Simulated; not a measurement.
System: LuBPd₃, space group P1 (No. 1), 10 atoms in the cell, a distorted cell.

```
Pd Lu B
1.0
     3.80304    0.05676   -3.89372
     0.02764    4.05318   -0.02912
     3.96389   -0.00148    4.05458
Pd Lu B
6 2 2
Direct
  0.25919 0.49848 0.77228
  0.74287 0.48309 0.26208
  0.00862 0.99969 0.50073
  0.49444 0.00060 0.05170
  0.26433 0.54318 0.25801
  0.70500 0.50322 0.75394
  0.00549 0.98781 0.98994
  0.52055 0.97264 0.51005
  0.00157 0.49586 0.49940
  0.48857 0.50708 0.01579
```

Method: DFT with r2SCAN, PAW plane waves, no spin polarisation, 4×5×3 k mesh, 500 eV cutoff.

What does the calculation give for the electronic structure?

It is a metal. The density of states at the Fermi level is about 4.8 per eV and cell (mean within 0.25 eV), or 0.48 per atom. By projected weight, the states within 0.3 eV of the Fermi level are Pd (40 %), B (40 %) and Lu (25 %). The tallest peak in the window is at −5.4 eV; by projected weight it is Lu (75 %) and Pd (25 %).

The atoms aren't at rest in this cell (largest force 5.6 eV/Å), so the relaxed material can differ. The cell is at 61 GPa in this functional. Spin-orbit coupling is left out, which matters for Lu.

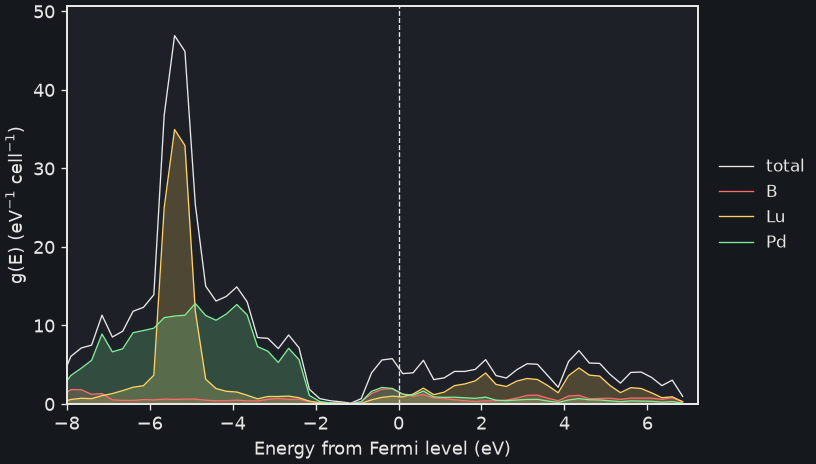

Density of states. Energies are counted from the Fermi level. The partial curves are projected on Löwdin-orthogonalised atomic shells.

Timing: the run behind this (10 atoms in its input) took 2.4 min on 2 threads (processor not recorded). The program was a development build.
